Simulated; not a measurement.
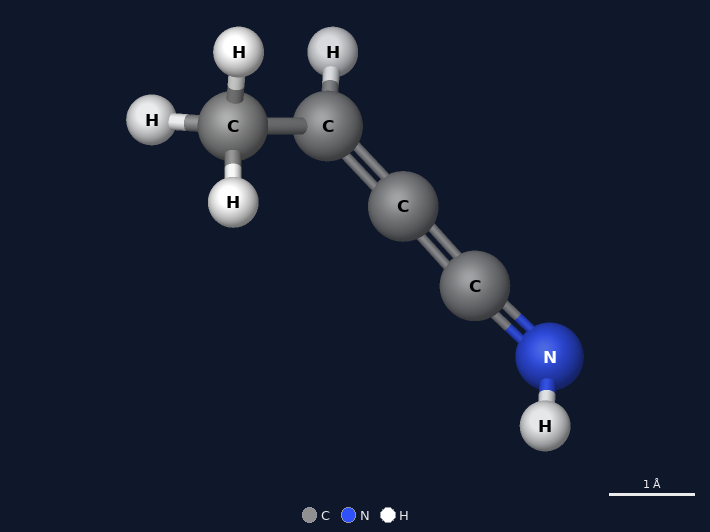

The structure as it stands in the input.

The calculation was set up as follows.

```yaml
crystal:
  periodic: [false, false, false]
  atoms:
    - {symbol: C, position_ang: [-1.316755, -1.070596, 0.283043]}
    - {symbol: C, position_ang: [-0.327901, -0.112128, 0.852107]}
    - {symbol: C, position_ang: [0.593889, 0.526906, 0.168784]}
    - {symbol: C, position_ang: [1.471454, 1.126520, -0.525310]}
    - {symbol: N, position_ang: [2.366093, 1.769925, -1.079452]}
    - {symbol: H, position_ang: [-2.336652, -0.727594, 0.486736]}
    - {symbol: H, position_ang: [-1.189087, -1.188836, -0.792050]}
    - {symbol: H, position_ang: [-1.216710, -2.048753, 0.765196]}
    - {symbol: H, position_ang: [-0.393310, 0.058116, 1.928549]}
    - {symbol: H, position_ang: [2.432179, 1.615338, -2.084702]}
basis:
  gaussian: {orbitals: def2-SVP}
magnetization: {spin_polarized: true, initial_magnetization: 0}
hamiltonian: {xc: {name: PBE}, dispersion: d3bj}
md: {timestep: 1 fs, n_steps: 30, ensemble: nvt_nose_hoover, temperature: 500, initial_velocities: maxwell_boltzmann, seed: 195}
```

Command:

```sh
dft run in.yaml --threads 2 --pin off --events-out ev --progress --plain --max-ram 4352MiB
```

Output (its end):

```
mean field -5705.14552381 eV, -209.6602309135 hartree, gradient 2.0e-5 eV, S^2 0.000000; 1 other end points of the search recorded, 0 dependent functions left out
the calculation of the forces begins
reference -5705.14555624 eV, -209.6602321051 hartree; 18, 18 occupied and 77, 77 virtual orbitals, 1094 factors
md step    30: t =    30.00 fs  T =   111.6 K  F+E_penalty+E_count = -5705.31835413 eV  E_kin = 0.115411 eV  conserved = -5705.21329053 eV  (36 SCF iters, 3 dispersion substeps)
Total energy: -5705.31838656 eV, -209.6665835022 hartree
Atom 0 at    -1.384397    -1.075236     0.282787 Å, force     1.537842    -0.785808     0.605477 eV/Å
Atom 1 at    -0.351622    -0.101607     0.884303 Å, force    -0.310064     0.596569     0.059947 eV/Å
Atom 2 at     0.694138     0.441394     0.238517 Å, force     0.314034     0.232991    -0.710112 eV/Å
Atom 3 at     1.534402     1.051019    -0.559221 Å, force    -0.372143     0.062049     0.512119 eV/Å
Atom 4 at     2.327826     1.863713    -1.108817 Å, force    -0.653534    -0.339450     0.525048 eV/Å
Atom 5 at    -2.333912    -0.538243     0.148043 Å, force    -0.719195    -0.372436     0.833512 eV/Å
Atom 6 at    -1.127347    -1.269355    -0.754311 Å, force     0.604016    -0.128675    -0.780516 eV/Å
Atom 7 at    -1.332418    -2.156047     0.759725 Å, force    -0.741840     1.971823    -0.285262 eV/Å
Atom 8 at    -0.576575     0.395137     1.887670 Å, force     0.112270    -0.943495    -0.540045 eV/Å
Atom 9 at     2.342483     1.822034    -2.136784 Å, force     0.228615    -0.293567    -0.220166 eV/Å
Dipole moment:    -0.359519    -0.258898    -0.186203 e Å
```

The calculation finished and met its thresholds.

The calculation behind this (10 atoms in its input) took 72 s on 2 threads of Arm Neoverse V1. The host was shared, and the program was a development build.
